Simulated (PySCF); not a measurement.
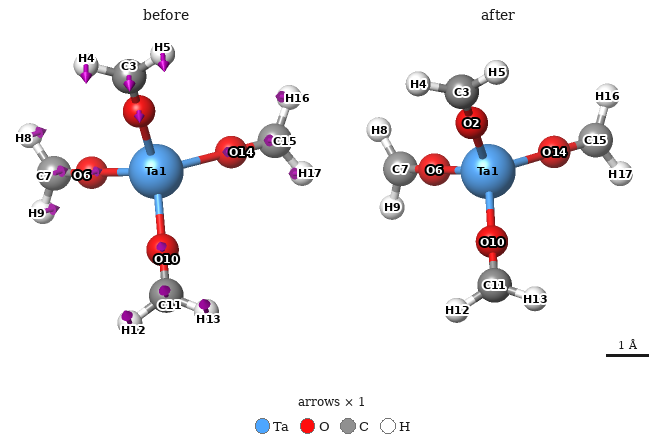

The structure of C$_{4}$H$_{8}$O$_{4}$Ta (charge +3, multiplicity 3) before (left) and after (right) a relaxation, at one scale. The purple arrows give the displacements, at their true length.

Style: ball-and-stick. Shown at a tilt.

Theory: UKS B3LYP, Ta def2-SVP with ECP60, O def2-SVP, C def2-SVP, H def2-SVP; non-relativistic Hamiltonian with scalar-relativistic core potentials; density fitting (PySCF 2.14.0). Set-up: symmetry kept (D2d).

**Describe what moved and what it gained.**

The largest moves after the best rigid fit, 0.54 Å, are those of 8 atoms (H4, H5, H8, H9 and others). Largest moves by element: H 0.54 Å, C 0.47 Å, O 0.32 Å. Ta stays in place. Some distances before and after: Ta1–O10 2.100 → 2.046 Å, O10–C11 1.220 → 1.248 Å. Among the angles between lasting bonds that change: O2–Ta1–O10 109.5° → 91.8°, O2–Ta1–O6 109.5° → 119.0°, H4–C3–H5 116.6° → 120.4°. After 13 geometry steps the energy has fallen by 0.351 eV. The largest force component goes from 1.5 to 0.0046 eV/Å. The run took 2.7 min on 4 threads of Intel(R) Xeon(R) 6975P-C (Granite Rapids) (shared host), peak memory 3.2 GiB.
